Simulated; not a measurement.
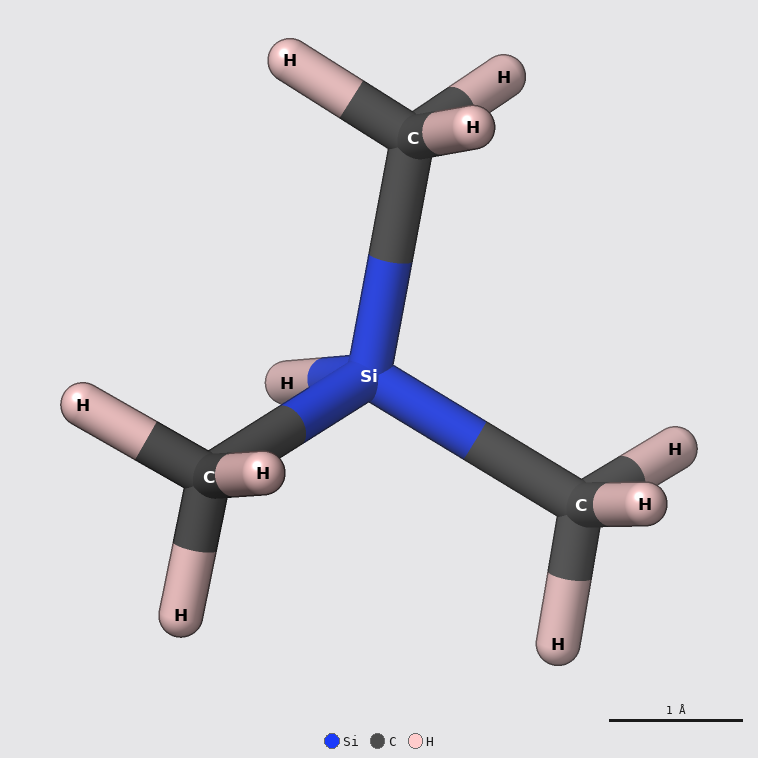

Description:

It has 14 atoms: 3 carbon, 10 hydrogen and 1 silicon (C₃H₁₀Si). The point group is C3v. Coordination: 1 Si tetrahedral; 3 C tetrahedral.

More results for the same structure follow; atom numbers are the same in all pictures, views and colours differ. The computed structure is the end point of a PBE0-D4/def2-TZVP optimisation.

### Shape

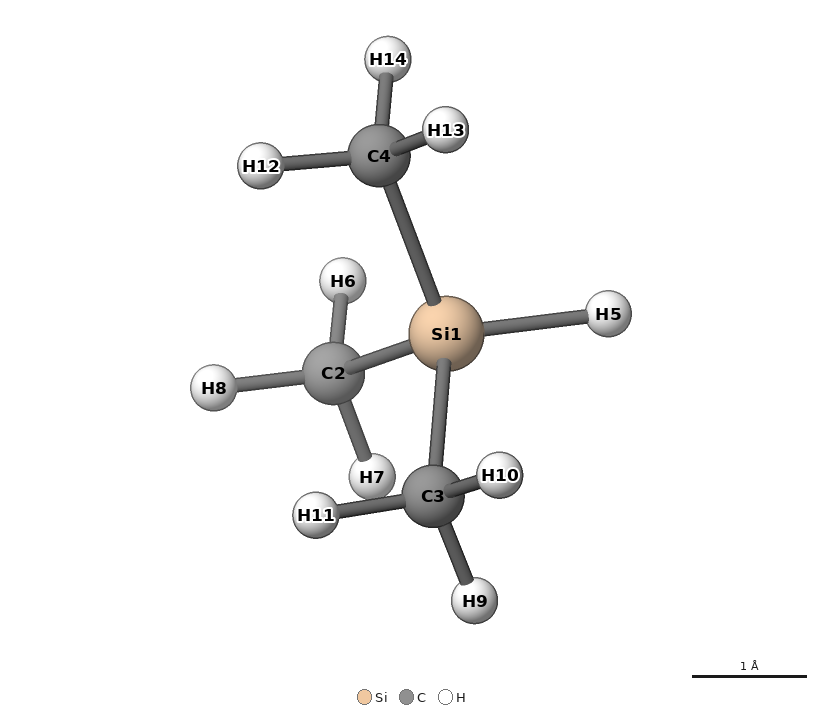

The atoms are numbered.

What are the angles C2–Si1–C3, C2–Si1–H5, Si1–C2–H8, Si1–C2–H6?

| angle | degrees |
| --- | --- |
| C2–Si1–C3 | 110.4 |
| C2–Si1–H5 | 108.6 |
| Si1–C2–H8 | 110.9 |
| Si1–C2–H6 | 111.1 |

### Electronic properties

Properties computed with RKS PBE0-D4/def2-TZVPP.

Estimate the HOMO–LUMO gap.

9.64 eV.

What is the dispersion correction?

−21.1 kJ/mol.

What is the HOMO energy (Kohn–Sham orbital)?

−8.54 eV.

### Charges

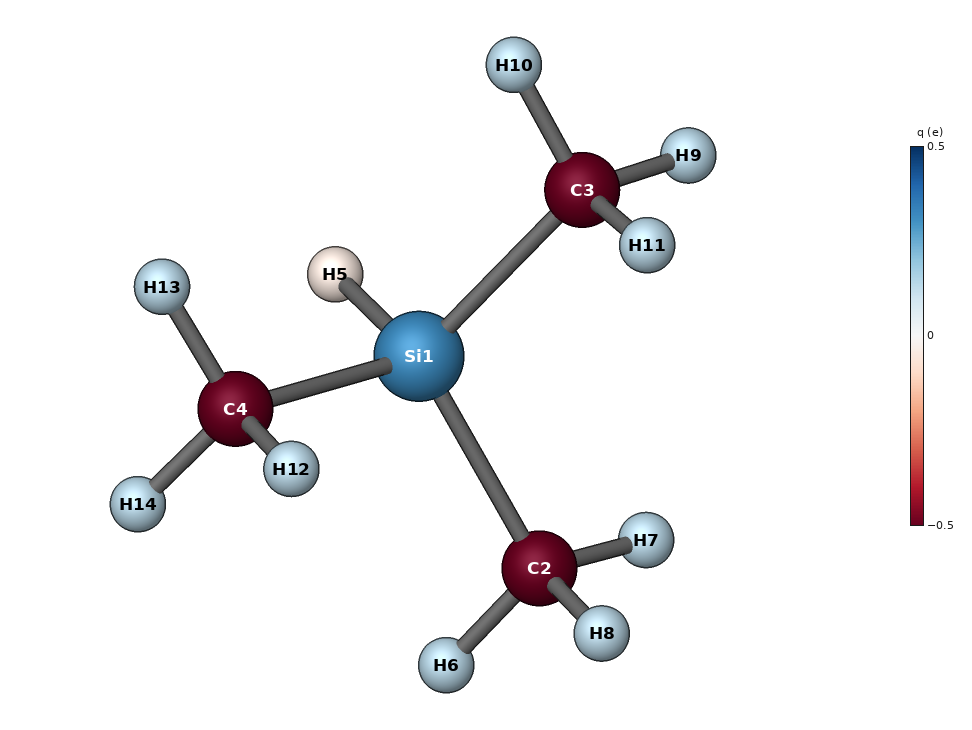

Atoms are coloured by their Mulliken charges. Method: RKS PBE0-D4/def2-TZVP.

List the Mulliken charges.

```tsv
atom	value (e)
Si1	0.32
C2	−0.49
C3	−0.49
C4	−0.49
H5	−0.05
H6	0.14
H7	0.14
H8	0.13
H9	0.14
H10	0.14
H11	0.13
H12	0.13
H13	0.14
H14	0.14
```

### Thermal motion

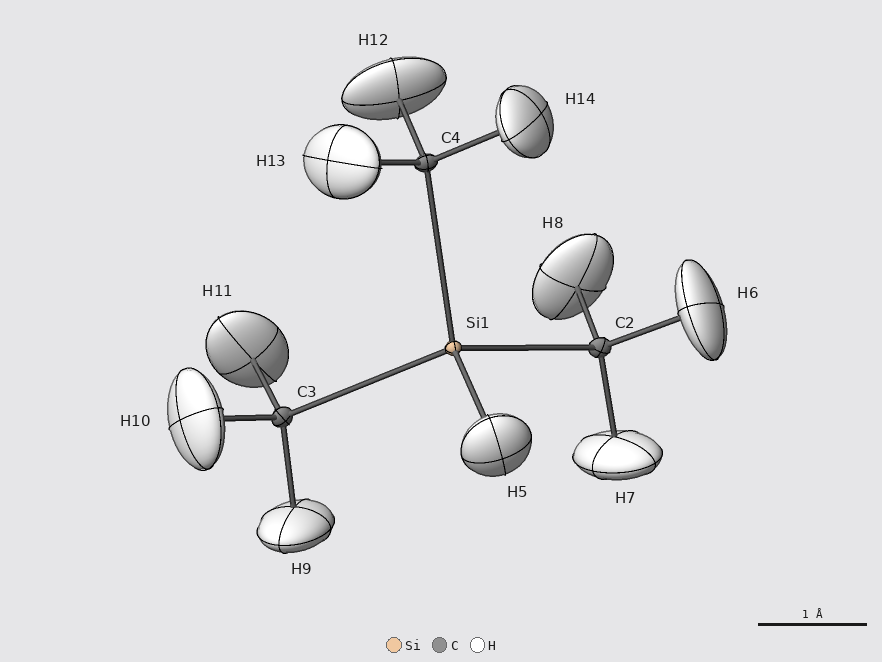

Displacement ellipsoids at the 50 % level, enlarged 1.5 times, from the internal vibrations of the free molecule (harmonic, no overall translation or rotation; no half-axis is drawn under 0.075 Å). Vibrations computed with RKS PBE0-D4/def2-TZVP. Temperature: 0 K (zero-point motion alone).

List U_eq and the three principal root-mean-square amplitudes for each kind of atom.

| atom | U_eq (Å²) | rms amplitudes (Å) |
| --- | --- | --- |
| Si1 | 0.00083 | 0.026, 0.026, 0.033 |
| C2, C3, C4 | 0.0017 | 0.030, 0.045, 0.047 |
| H5 | 0.0171 | 0.092, 0.146, 0.146 |
| H6, H7, H9, H10… | 0.0242 | 0.083, 0.147, 0.210 |
| H8, H11, H12 | 0.0250 | 0.076, 0.150, 0.216 |

Mulliken values depend strongly on the basis set and can even reverse the polarity of a bond.

Wall times with 14 atoms in the input: PBE0-D4/def2-TZVPP, 4 s; PBE0-D4/def2-TZVP relaxation, 13 s; PBE0-D4/def2-TZVP vibrational analysis, 3.1 min. They ran on 8 threads of Intel Xeon at 2.5 GHz. Launch command: `dft run in.yaml --threads 8 --pin off --events-out ev --progress --plain --max-ram 19148MiB`. Each time covers all that its run computed. The hosts were shared, so the times are rough. The program was a development build.
